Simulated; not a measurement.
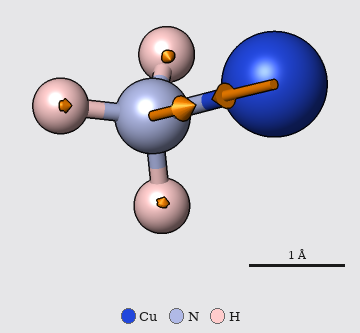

This is a relaxation of CuNH3 (charge +1). The starting structure is drawn; orange arrows show the displacements, magnified 30 times. The two geometries are superimposed by the best rigid fit.

The picture is a ball-and-stick view, seen from a free direction.

The run prepares the start of a later molecular dynamics calculation, from a guessed geometry.

Level of theory: RKS PBE0/def2-SVP. Set-up: no spin polarisation; force threshold 0.02 eV/Å; at most 40 steps.

Question: Atoms of which element are displaced furthest, and by how much?

Answer: Copper: up to 0.034 Å, against 0.024 Å for nitrogen.

Question: What happened in the run?

Answer: After 3 geometry steps the energy has fallen by 0.019 eV. Largest force component: 0.89 eV/Å at the start, 0.0057 eV/Å at the end. The largest move after the best rigid fit is that of the Cu atom, 0.034 Å. By element the largest moves are Cu 0.034 Å, N 0.024 Å, H 0.005 Å. Near-neighbour distances that change, for instance: Cu–N 2.004 → 1.945 Å, H–N 1.019 → 1.024 Å. Cost: 8 s on 1 thread of Arm Neoverse V2 (shared host), peak memory 0.12 GiB.
